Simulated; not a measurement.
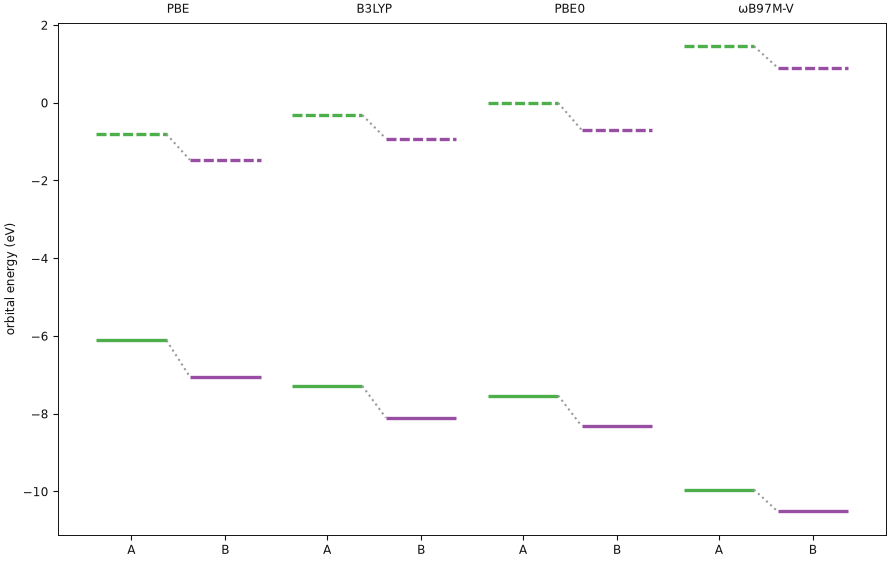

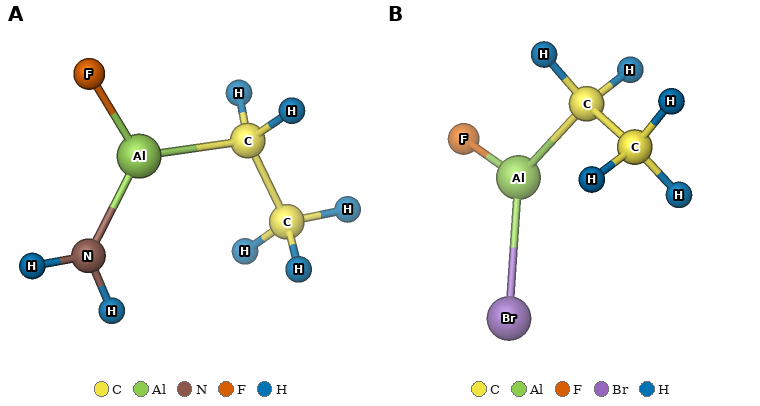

One change: A, C₂H₇AlFN (SMILES C[CH2][Al]([NH2])[F]), becomes B, C₂H₅AlBrF (SMILES C[CH2][Al]([F])[Br]). NH₂ on Al is replaced by Br. HOMO (solid) and LUMO (dashed) computed in def2-TZVPP at PBE0-D4/def2-TZVP geometries, both minima by their frequencies, gas phase. Empty levels above zero depend strongly on the basis.

### What does the change do to HOMO and LUMO?

PBE: the HOMO falls by 0.94 eV, the LUMO falls by 0.66 eV, and the separation goes from 5.30 to 5.58 eV. B3LYP: the HOMO falls by 0.82 eV, the LUMO falls by 0.60 eV, and the separation goes from 6.97 to 7.18 eV. PBE0: the HOMO falls by 0.79 eV, the LUMO falls by 0.70 eV, and the separation goes from 7.53 to 7.62 eV. ωB97M-V: the HOMO falls by 0.56 eV, the LUMO falls by 0.55 eV, and the separation goes from 11.40 to 11.42 eV.

### Do the functionals agree on the effect?

They agree on the direction for both levels; the HOMO shift lies between −0.94 and −0.56 eV and the LUMO shift between −0.70 and −0.55 eV, while the separations themselves differ by up to 6.1 eV between functionals.

Caveats: one conformer of each flexible molecule.
